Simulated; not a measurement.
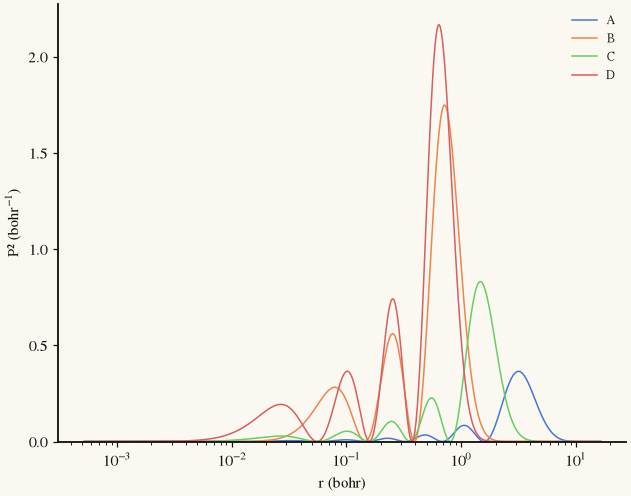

System: Bk⁺ (Z = 97, 96 electrons), configuration [Rn] 5f9 7s1. All numbers are computed, not measured: scalar-relativistic Kohn-Sham, RPBE, spin-unpolarised, spherical densities, finite nucleus (the in-house radial solver).

The plot shows the radial probability densities P² of 7s, 5p, 6p and 5d.

### Which curve belongs to which orbital?

A is 7s; B is 5d; C is 6p; D is 5p. 5p: outer maximum at 0.641 bohr, ⟨r⟩ = 0.680 bohr, 3 nodes, eigenvalue −258.8 eV; 5d: outer maximum at 0.717 bohr, ⟨r⟩ = 0.789 bohr, 2 nodes, eigenvalue −127.9 eV; 6p: outer maximum at 1.47 bohr, ⟨r⟩ = 1.68 bohr, 4 nodes, eigenvalue −30.3 eV; 7s: outer maximum at 3.16 bohr, ⟨r⟩ = 3.67 bohr, 6 nodes, eigenvalue −9.07 eV.

The run behind this took 0.27 s of wall time on one thread (processor not recorded).
